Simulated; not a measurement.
# Sb3P2: candidate structures

2 trial structures of Sb3P2 are relaxed, then compared.

Program: an electronic-structure code. Level of theory: DFT PBE, scalar-relativistic, plane waves, PAW. These are calculated values, not measurements.

1 further run of the same task is left out (it didn't finish).

## 1. The system as given

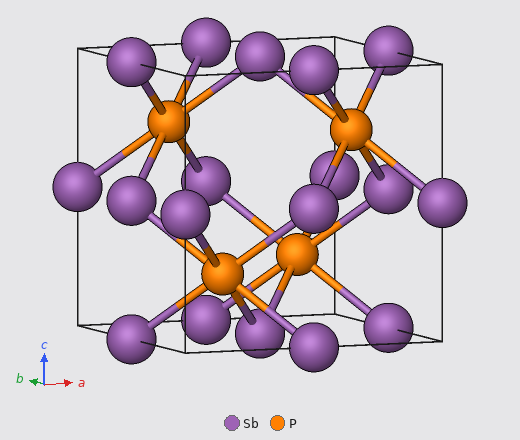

The starting structure, seen slightly off an axis (antimony purple, phosphorus orange). Atoms on the faces are drawn again on the opposite ones.

Structure file:

```cif
data_structure
_symmetry_space_group_name_H-M 'P 1'
_symmetry_Int_Tables_number 1
_cell_length_a 6.4704
_cell_length_b 6.4704
_cell_length_c 6.4704
_cell_angle_alpha 90.000
_cell_angle_beta 90.000
_cell_angle_gamma 90.000
_cell_volume 270.90
loop_
_atom_site_label
_atom_site_type_symbol
_atom_site_fract_x
_atom_site_fract_y
_atom_site_fract_z
_atom_site_occupancy
Sb1 Sb 0.00000 0.50000 0.50000 1
Sb2 Sb 0.00000 0.50000 0.00000 1
Sb3 Sb 0.50000 0.00000 0.50000 1
Sb4 Sb 0.00000 0.00000 0.50000 1
Sb5 Sb 0.50000 0.00000 0.00000 1
Sb6 Sb 0.50000 0.50000 0.00000 1
P1 P 0.25000 0.25000 0.25000 1
P2 P 0.25000 0.75000 0.75000 1
P3 P 0.75000 0.75000 0.25000 1
P4 P 0.75000 0.25000 0.75000 1
```

This is candidate A: Mg3P2 type (Pn-3m, No. 224).

## 2. Probe: one point at the start (candidate A)

input.yaml

```yaml
crystal:
  lattice:
    - [6.4704497532, 0.0, 0.0]
    - [0.0, 6.4704497532, 0.0]
    - [0.0, 0.0, 6.4704497532]
  atoms:
    - { symbol: Sb, position: [0.0, 0.5, 0.5] }
    - { symbol: Sb, position: [0.0, 0.5, 0.0] }
    - { symbol: Sb, position: [0.5, 0.0, 0.5] }
    - { symbol: Sb, position: [0.0, 0.0, 0.5] }
    - { symbol: Sb, position: [0.5, 0.0, 0.0] }
    - { symbol: Sb, position: [0.5, 0.5, 0.0] }
    - { symbol: P, position: [0.25, 0.25, 0.25] }
    - { symbol: P, position: [0.25, 0.75, 0.75] }
    - { symbol: P, position: [0.75, 0.75, 0.25] }
    - { symbol: P, position: [0.75, 0.25, 0.75] }
basis:
  ecutwfc: 420
kpoints:
  mp_grid: { grid: [4, 4, 4] }
hamiltonian:
  xc: pbe
scf:
  occupations: { method: gaussian, width: 0.1 }
  lower_state_search: "off"
output:
  forces: true
  stress: true
  eigenvalues: true
```

Launch:

```sh
$ dft run input.yaml --threads 1 --pin off --max-ram 2560MiB --backend cpu --events-out ev --progress --plain --runs-dir out
```

Log (excerpt; [...] marks lines left out):

```text
Warning: RAYON_NUM_THREADS=1 ignored (pool sized by the plan → 1); use --threads N
[...]
Pseudopotentials: kind: paw
Pseudopotential: Sb, paw, valence charge 15, recommended cutoff 420 eV (normal), Sb.paw
Pseudopotential: P, paw, valence charge 5, recommended cutoff 420 eV (normal), P.paw
Functional definition: PBE
[...]
Crystal: 10 atoms, lattice volume = 270.897 Å³
Basis set: ecut = 420 eV, 5257 PW (Γ), exchange–correlation on 90×90×90 points (8 copies of the dense FFT grid, shifted against one another)
Bands: 66, of which v1, the nominal top of the filled ones, is band 55 counted from 1 (54 counted from 0)
Symmetry: 48 space group operations
Space group: Pn-3m (ITA 224), of the structure as read, at distance tolerance 6.5e-5 Å
[...]
Entropy (-TS):   -0.044246 eV (-4.425 meV/atom)
Fermi energy:    8.533683 eV
[...]
--- Forces (eV/Å), atoms counted from 1 ---
  atom   1  Sb     0.00000000     0.00000000     0.00000000
  atom   2  Sb     0.00000000     0.00000000     0.00000000
  atom   3  Sb    -0.00000000     0.00000000    -0.00000000
  atom   4  Sb     0.00000000     0.00000000     0.00000000
  atom   5  Sb     0.00000000     0.00000000    -0.00000000
  atom   6  Sb     0.00000000     0.00000000    -0.00000000
  atom   7  P      0.00000000    -0.00000000    -0.00000000
  atom   8  P      0.00000000    -0.00000000    -0.00000000
[...]
--- Stress (GPa, compression-positive) ---
        2.973193       0.000000       0.000000
        0.000000       2.973193       0.000000
        0.000000       0.000000       2.973193
  P = ⅓ Tr σ = 2.9732 GPa (29.732 kbar)
--- Band table (eV; the first three rows and the last of 10) ---
[...]
```

Run time: 22 s. Hardware: 1 thread of Arm Neoverse N1, shared host; peak memory 0.52 GiB.

From the probe: pressure 3.0 GPa, largest force 0.00 eV/Å, gap on this mesh none (metal). By this gap the next run takes a mesh of 6×6×6.

(Part 1 of 4 ends here.)
